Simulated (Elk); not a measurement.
Single-point calculation of Al3Si

- system: Al3Si (defect cell, 4 atoms in the cell)
- method: DFT, LDA (Perdew-Wang), all-electron APW+lo, Dirac cores, scalar-relativistic bands, no spin polarisation (Elk 11.2.3 (patched build))

It belongs to a series of runs on one base structure; here: atom 1 (Al) replaced by Si.

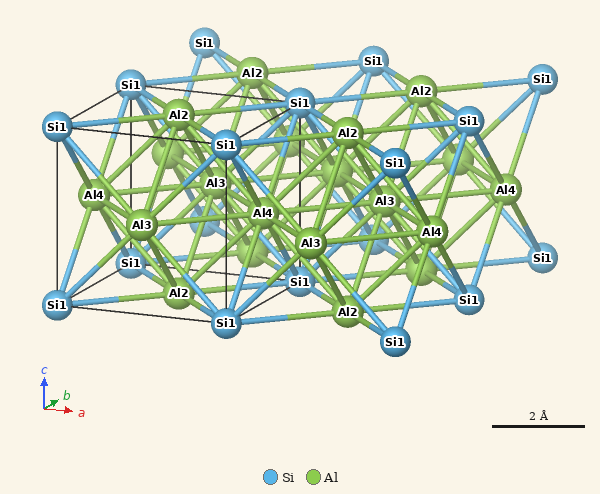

The structure (ball-and-stick view of the cell of the calculation, repeated 2 × 2 × 1, seen slightly off an axis; atoms are numbered from 1 in the order of the input). Near neighbours in the crystal (not all of them lie inside the picture): Si has 12 Al at 2.86 Å; Al has 8 Al at 2.86 Å and 4 Si at 2.86 Å.

### The input (elk.in)
```
tasks
  0

xctype
  3

rgkmax
  7.0

gmaxvr
  12.0

lmaxapw
  8

lmaxo
  6

lmaxi
  3

nrmtscf
  1.5

nempty
  5

epspot
  1e-06

epsengy
  1e-05

maxscl
  120

lradstp
  4

swidth
  0.003

sppath
  './'

avec
  7.63436757200 0.00000000000 0.00000000000
  0.00000000000 7.63436757200 0.00000000000
  0.00000000000 0.00000000000 7.63436757200

atoms
  2
  'Si.in'
  1
  0.000000000000 0.000000000000 0.000000000000   0.000 0.000 0.000
  'Al.in'
  3
  0.500000000000 0.500000000000 0.000000000000   0.000 0.000 0.000
  0.500000000000 0.000000000000 0.500000000000   0.000 0.000 0.000
  0.000000000000 0.500000000000 0.500000000000   0.000 0.000 0.000

ngridk
  6 6 6
```

Launched with:
```bash
OMP_NUM_THREADS=1 elk
```

### Standard output
```
┌─────────────────────────────────┐
│ Elk code version 11.2.3 started │
└─────────────────────────────────┘

┌──────────────────┐
│ Current task : 0 │
└──────────────────┘

Warning(gndstate): core states of species 1 leak from the muffin-tin :   0.4378533681E-03

Warning(gndstate): core states of species 2 leak from the muffin-tin :   0.1566489047E-03

┌──────────────────┐
│ Elk code stopped │
└──────────────────┘
```

### INFO.OUT (set-up, first and last loops)
```
┌─────────────────────────┐
│ Elk code version 11.2.3 │
└─────────────────────────┘

All units are atomic (Hartree, Bohr, etc.)

┌─────────────────────────────────────────────────┐
│ Ground-state run starting from atomic densities │
└─────────────────────────────────────────────────┘

Lattice vectors :
   7.634367572       0.000000000       0.000000000
   0.000000000       7.634367572       0.000000000
   0.000000000       0.000000000       7.634367572

Reciprocal lattice vectors :
  0.8230132029       0.000000000       0.000000000
   0.000000000      0.8230132029       0.000000000
   0.000000000       0.000000000      0.8230132029

Unit cell volume      :    444.9581832
Brillouin zone volume :   0.5574685955

Muffin-tin inner radius fraction :   0.1000000000E-01

Nuclei treated as point charges

Species : 1 (Si)
 parameters loaded from : Si.in
 name : silicon
 nuclear charge    :   -14.00000000
 electronic charge :    14.00000000
 atomic mass :    51196.73458
 muffin-tin radius :    2.420000000
 number of radial points in muffin-tin :    597
 inner part over the whole radius :   0.9605369040E-02
 number on inner part of muffin-tin    :    421
 approximate nuclear radius :   0.5963282101E-04
 number of mesh points to nuclear radius :    195
 atomic positions (lattice), magnetic fields (Cartesian) :
  1 :   0.00000000  0.00000000  0.00000000    0.00000000  0.00000000  0.00000000

Species : 2 (Al)
 parameters loaded from : Al.in
 name : aluminium
 nuclear charge    :   -13.00000000
 electronic charge :    13.00000000
 atomic mass :    49184.33496
 muffin-tin radius :    2.420000000
 number of radial points in muffin-tin :    597
 inner part over the whole radius :   0.9711050819E-02
 number on inner part of muffin-tin    :    421
 approximate nuclear radius :   0.5839653600E-04
 number of mesh points to nuclear radius :    193
 atomic positions (lattice), magnetic fields (Cartesian) :
  1 :   0.50000000  0.50000000  0.00000000    0.00000000  0.00000000  0.00000000
  2 :   0.50000000  0.00000000  0.50000000    0.00000000  0.00000000  0.00000000
  3 :   0.00000000  0.50000000  0.50000000    0.00000000  0.00000000  0.00000000

Total number of atoms per unit cell :    4
Total muffin-tin volume :    237.4623156
 ratio of muffin-tin to unit cell volume :   0.5336733307

Spin treatment :
 spin-unpolarised

Number of Bravais lattice symmetries :   48
Number of crystal symmetries         :   48
Crystal has inversion symmetry
Real symmetric eigensolver will be used

k-point grid :      6     6     6
k-point offset :    0.000000000       0.000000000       0.000000000
k-point set is reduced with full crystal symmetry group
Total number of k-points :       20

Muffin-tin radius times maximum |G+k| :    7.000000000
 using average radius
Maximum |G+k| for APW functions       :    2.892561983
Maximum (1/2)|G+k|²                   :    4.183457414
Maximum |G| for potential and density :    12.00000000
Constant for pseudocharge density :    7
 order of it for each species :   14  14
 order of it for pair densities of each species (exact exchange by exxq0 0: 14) :   10  10
Radial integration step length :    4

G-vector grid sizes :     30    30    30
Number of G-vectors :    13037

Maximum angular momentum used for
 APW functions            :    8
 outer part of muffin-tin :    6
 inner part of muffin-tin :    3

Total nuclear charge    :   -53.00000000
Total core charge       :    22.00000000
Total valence charge    :    31.00000000
Total excess charge     :    0.000000000
Total electronic charge :    53.00000000

Effective Wigner radius, rₛ :    1.260815598

Number of empty states         :     20
Total number of valence states :     36
Total number of core states    :     22

Third-order local-orbitals added for an l without core states : T
Total number of local-orbitals :     74

Exchange-correlation functional :      3     0     0
 Perdew-Wang/Ceperley-Alder, Phys. Rev. B 45, 13244 (1992)
 gradient requirement :    0
 local density approximation (LDA)

Smearing type :    3
 Fermi-Dirac
Smearing width :   0.3000000000E-02
Effective electronic temperature (K) :    947.3250744

Mixing type :    3
 Broyden mixing, J. Phys. A: Math. Gen. 17, L317 (1984)

Kohn-Sham potential initialised from atomic data

┌──────────────────────────────┐
│ Self-consistent loop started │
└──────────────────────────────┘

┌─────────────────┐
│ Loop number : 1 │
└─────────────────┘

Energies :
 Fermi                       :     0.18834616710338
 sum of occupied eigenvalues :     -547.47518805708
 electron kinetic            :      1014.3980340076
 core electron kinetic       :      822.70776554647
 Coulomb                     :     -1956.7827149224
 Coulomb potential           :     -1463.7344056893
 nuclear-nuclear             :     -210.98083371156
 electron-nuclear            :     -2033.0142818360
 Hartree                     :      287.21240062516
 Madelung                    :     -1224.9155120778
 xc potential                :     -98.138816375357
 exchange                    :     -68.808733189053
 correlation                 :     -4.0370442851589
 electron entropic           :    -0.16446733079000E-02
 total energy                :     -1015.2321030624

Charges :
 core                        :    22.00000000
 valence                     :    31.00000000
 interstitial                :    5.458405869
 muffin-tins (core leakage)
  species : 1 (Si)
   atom 1                    :    12.70224179     (  0.4622583356E-03)
  species : 2 (Al)
   atom 1                    :    11.61311745     (  0.1659201495E-03)
   atom 2                    :    11.61311745     (  0.1659201495E-03)
   atom 3                    :    11.61311745     (  0.1659201495E-03)
 total in muffin-tins        :    47.54159413
 total calculated charge     :    52.99893415
 total charge                :    53.00000000
 error                       :   0.1065847053E-02

┌─────────────────┐
│ Loop number : 2 │
└─────────────────┘

Energies :
 Fermi                       :     0.18906170927279
 sum of occupied eigenvalues :     -547.45435081003
 electron kinetic            :      1014.4042494280
 core electron kinetic       :      822.70792873716
 Coulomb                     :     -1956.7944284746
 Coulomb potential           :     -1463.7383598733
 nuclear-nuclear             :     -210.98083371156
 electron-nuclear            :     -2033.0336133648
 Hartree                     :      287.22001860171
 Madelung                    :     -1224.9252485379
 xc potential                :     -98.120240364712
 exchange                    :     -68.809587211380
 correlation                 :     -4.0370647211445
 electron entropic           :    -0.16442648097289E-02
 total energy                :     -1015.2384752439

Charges :
 core                        :    22.00000000
 valence                     :    31.00000000
 interstitial                :    5.458087100
 muffin-tins (core leakage)
  species : 1 (Si)
   atom 1                    :    12.70147219     (  0.4620105599E-03)
  species : 2 (Al)
   atom 1                    :    11.61348024     (  0.1658078516E-03)
   atom 2                    :    11.61348024     (  0.1658078516E-03)
   atom 3                    :    11.61348024     (  0.1658078516E-03)
 total in muffin-tins        :    47.54191290
 total calculated charge     :    52.99893456
 total charge                :    53.00000000
 error                       :   0.1065440168E-02

RMS change in Kohn-Sham potential (target) :   0.2362873722E-01 (  0.1000000000E-05)
Absolute change in total energy (target)   :   0.6372181585E-02 (  0.1000000000E-04)

[... loops left out ...]

┌──────────────────┐
│ Loop number : 15 │
└──────────────────┘

Energies :
 Fermi                       :     0.26990398798509
 sum of occupied eigenvalues :     -544.55700541099
 electron kinetic            :      1015.6792950613
 core electron kinetic       :      822.97885649025
 Coulomb                     :     -1957.5549023649
 Coulomb potential           :     -1463.9345627625
 nuclear-nuclear             :     -210.98083371156
 electron-nuclear            :     -2034.3541405575
 Hartree                     :      287.78007190410
 Madelung                    :     -1225.5876209837
 xc potential                :     -96.301737709792
 exchange                    :     -68.868821544537
 correlation                 :     -4.0386288630631
 electron entropic           :    -0.16364789433461E-02
 total energy                :     -1014.7846941902

Charges :
 core                        :    22.00000000
 valence                     :    31.00000000
 interstitial                :    5.422837863
 muffin-tins (core leakage)
  species : 1 (Si)
   atom 1                    :    12.66938821     (  0.4378533678E-03)
  species : 2 (Al)
   atom 1                    :    11.63592464     (  0.1566489044E-03)
   atom 2                    :    11.63592464     (  0.1566489044E-03)
   atom 3                    :    11.63592464     (  0.1566489044E-03)
 total in muffin-tins        :    47.57716214
 total calculated charge     :    52.99896853
 total charge                :    53.00000000
 error                       :   0.1031473361E-02

RMS change in Kohn-Sham potential (target) :   0.3119562036E-08 (  0.1000000000E-05)
Absolute change in total energy (target)   :   0.7416948506E-05 (  0.1000000000E-04)

Convergence targets achieved

┌──────────────────┐
│ Loop number : 16 │
└──────────────────┘

Energies :
 Fermi                       :     0.26990398919428
 sum of occupied eigenvalues :     -544.55700539396
 electron kinetic            :      1015.6792951482
 core electron kinetic       :      822.97885646358
 Coulomb                     :     -1957.5549023947
 Coulomb potential           :     -1463.9345627606
 nuclear-nuclear             :     -210.98083371156
 electron-nuclear            :     -2034.3541406305
 Hartree                     :      287.78007194729
 Madelung                    :     -1225.5876210144
 xc potential                :     -96.301737781525
 exchange                    :     -68.868821549061
 correlation                 :     -4.0386288632112
 electron entropic           :    -0.16364789324884E-02
 total energy                :     -1014.7846941378

Charges :
 core                        :    22.00000000
 valence                     :    31.00000000
 interstitial                :    5.422837862
 muffin-tins (core leakage)
  species : 1 (Si)
   atom 1                    :    12.66938822     (  0.4378533681E-03)
  species : 2 (Al)
   atom 1                    :    11.63592464     (  0.1566489047E-03)
   atom 2                    :    11.63592464     (  0.1566489047E-03)
   atom 3                    :    11.63592464     (  0.1566489047E-03)
 total in muffin-tins        :    47.57716214
 total calculated charge     :    52.99896853
 total charge                :    53.00000000
 error                       :   0.1031473376E-02

┌──────────────────────────────┐
│ Self-consistent loop stopped │
└──────────────────────────────┘

Warning : core states of species 1 leak from the muffin-tin :   0.4378533681E-03

Warning : core states of species 2 leak from the muffin-tin :   0.1566489047E-03

Wrote STATE.OUT
```

### File EVALCORE.OUT
```
Species :    1 (Si), atom :    1
 n =  1, l =  0, k =  1 :   -64.90175396
 n =  2, l =  0, k =  1 :   -4.648257002
 n =  2, l =  1, k =  1 :   -3.078725355
 n =  2, l =  1, k =  2 :   -3.054975676

Species :    2 (Al), atom :    1
 n =  1, l =  0, k =  1 :   -54.83655283
 n =  2, l =  0, k =  1 :   -3.510577615

Species :    2 (Al), atom :    2
 n =  1, l =  0, k =  1 :   -54.83655283
 n =  2, l =  0, k =  1 :   -3.510577615

Species :    2 (Al), atom :    3
 n =  1, l =  0, k =  1 :   -54.83655283
 n =  2, l =  0, k =  1 :   -3.510577615
```

### File LINENGY.OUT
```
Species : 1 (Si), atom : 1
 APW functions :
  l = 0, energy derivative = 0 :   0.1500000000
  l = 1, energy derivative = 0 :   0.1500000000
  l = 2, energy derivative = 0 :   0.1500000000
  l = 3, energy derivative = 0 :   0.1500000000
  l = 4, energy derivative = 0 :   0.1500000000
  l = 5, energy derivative = 0 :   0.1500000000
  l = 6, energy derivative = 0 :   0.1500000000
  l = 7, energy derivative = 0 :   0.1500000000
  l = 8, energy derivative = 0 :   0.1500000000
 local-orbital functions :
  l.o. = 1, l = 0, energy derivative = 0 :   0.1500000000
  l.o. = 1, l = 0, energy derivative = 1 :   0.1500000000
  l.o. = 2, l = 1, energy derivative = 0 :   0.1500000000
  l.o. = 2, l = 1, energy derivative = 1 :   0.1500000000
  l.o. = 3, l = 2, energy derivative = 0 :   0.3000000000
  l.o. = 3, l = 2, energy derivative = 1 :   0.3000000000
  l.o. = 4, l = 2, energy derivative = 0 :   0.3000000000
  l.o. = 4, l = 2, energy derivative = 1 :   0.3000000000
  l.o. = 4, l = 2, energy derivative = 2 :   0.3000000000

Species : 2 (Al), atom : 1
 APW functions :
  l = 0, energy derivative = 0 :   0.1500000000
  l = 1, energy derivative = 0 :   0.1500000000
  l = 2, energy derivative = 0 :   0.1500000000
  l = 3, energy derivative = 0 :   0.1500000000
  l = 4, energy derivative = 0 :   0.1500000000
  l = 5, energy derivative = 0 :   0.1500000000
  l = 6, energy derivative = 0 :   0.1500000000
  l = 7, energy derivative = 0 :   0.1500000000
  l = 8, energy derivative = 0 :   0.1500000000
 local-orbital functions :
  l.o. = 1, l = 0, energy derivative = 0 :   0.1500000000
  l.o. = 1, l = 0, energy derivative = 1 :   0.1500000000
  l.o. = 2, l = 1, energy derivative = 0 :   0.1500000000
  l.o. = 2, l = 1, energy derivative = 1 :   0.1500000000
  l.o. = 3, l = 1, energy derivative = 0 :   0.1500000000
  l.o. = 3, l = 1, energy derivative = 0 :   -2.121667639
  l.o. = 4, l = 2, energy derivative = 0 :   0.3000000000
  l.o. = 4, l = 2, energy derivative = 1 :   0.3000000000
  l.o. = 5, l = 1, energy derivative = 0 :   0.1500000000
  l.o. = 5, l = 1, energy derivative = 1 :   0.1500000000
  l.o. = 5, l = 1, energy derivative = 2 :   0.1500000000
  l.o. = 6, l = 2, energy derivative = 0 :   0.3000000000
  l.o. = 6, l = 2, energy derivative = 1 :   0.3000000000
  l.o. = 6, l = 2, energy derivative = 2 :   0.3000000000

Species : 2 (Al), atom : 2
 APW functions :
  l = 0, energy derivative = 0 :   0.1500000000
  l = 1, energy derivative = 0 :   0.1500000000
  l = 2, energy derivative = 0 :   0.1500000000
  l = 3, energy derivative = 0 :   0.1500000000
  l = 4, energy derivative = 0 :   0.1500000000
  l = 5, energy derivative = 0 :   0.1500000000
  l = 6, energy derivative = 0 :   0.1500000000
  l = 7, energy derivative = 0 :   0.1500000000
  l = 8, energy derivative = 0 :   0.1500000000
 local-orbital functions :
  l.o. = 1, l = 0, energy derivative = 0 :   0.1500000000
  l.o. = 1, l = 0, energy derivative = 1 :   0.1500000000
  l.o. = 2, l = 1, energy derivative = 0 :   0.1500000000
  l.o. = 2, l = 1, energy derivative = 1 :   0.1500000000
  l.o. = 3, l = 1, energy derivative = 0 :   0.1500000000
  l.o. = 3, l = 1, energy derivative = 0 :   -2.121667639
  l.o. = 4, l = 2, energy derivative = 0 :   0.3000000000
  l.o. = 4, l = 2, energy derivative = 1 :   0.3000000000
  l.o. = 5, l = 1, energy derivative = 0 :   0.1500000000
  l.o. = 5, l = 1, energy derivative = 1 :   0.1500000000
  l.o. = 5, l = 1, energy derivative = 2 :   0.1500000000
  l.o. = 6, l = 2, energy derivative = 0 :   0.3000000000
  l.o. = 6, l = 2, energy derivative = 1 :   0.3000000000
  l.o. = 6, l = 2, energy derivative = 2 :   0.3000000000

Species : 2 (Al), atom : 3
 APW functions :
  l = 0, energy derivative = 0 :   0.1500000000
  l = 1, energy derivative = 0 :   0.1500000000
  l = 2, energy derivative = 0 :   0.1500000000
  l = 3, energy derivative = 0 :   0.1500000000
  l = 4, energy derivative = 0 :   0.1500000000
  l = 5, energy derivative = 0 :   0.1500000000
  l = 6, energy derivative = 0 :   0.1500000000
  l = 7, energy derivative = 0 :   0.1500000000
  l = 8, energy derivative = 0 :   0.1500000000
 local-orbital functions :
  l.o. = 1, l = 0, energy derivative = 0 :   0.1500000000
  l.o. = 1, l = 0, energy derivative = 1 :   0.1500000000
  l.o. = 2, l = 1, energy derivative = 0 :   0.1500000000
  l.o. = 2, l = 1, energy derivative = 1 :   0.1500000000
  l.o. = 3, l = 1, energy derivative = 0 :   0.1500000000
  l.o. = 3, l = 1, energy derivative = 0 :   -2.121667639
  l.o. = 4, l = 2, energy derivative = 0 :   0.3000000000
  l.o. = 4, l = 2, energy derivative = 1 :   0.3000000000
  l.o. = 5, l = 1, energy derivative = 0 :   0.1500000000
  l.o. = 5, l = 1, energy derivative = 1 :   0.1500000000
  l.o. = 5, l = 1, energy derivative = 2 :   0.1500000000
  l.o. = 6, l = 2, energy derivative = 0 :   0.3000000000
  l.o. = 6, l = 2, energy derivative = 1 :   0.3000000000
  l.o. = 6, l = 2, energy derivative = 2 :   0.3000000000
```

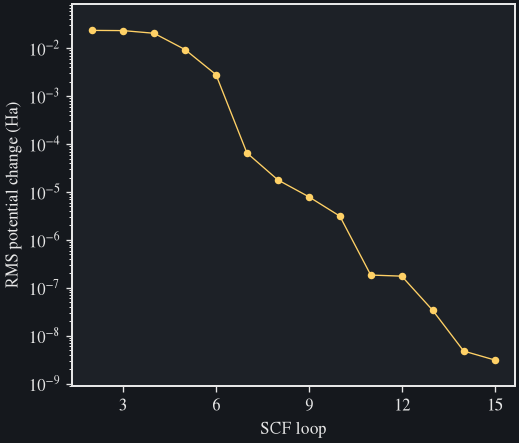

Convergence of the self-consistent field: RMS potential change against the SCF loop. The residual falls at every step.

### Summary

```tsv
quantity	value
outcome	converged
total energy	−1014.784694 hartree
Fermi energy	0.269904 hartree
hardware	1 thread of Intel Xeon (Granite Rapids), 32 GiB of memory available, shared host
wall time	6 s
peak memory	0.06 GiB
```

Warnings of the run: core states of species 1 leak from the muffin-tin; core states of species 2 leak from the muffin-tin.
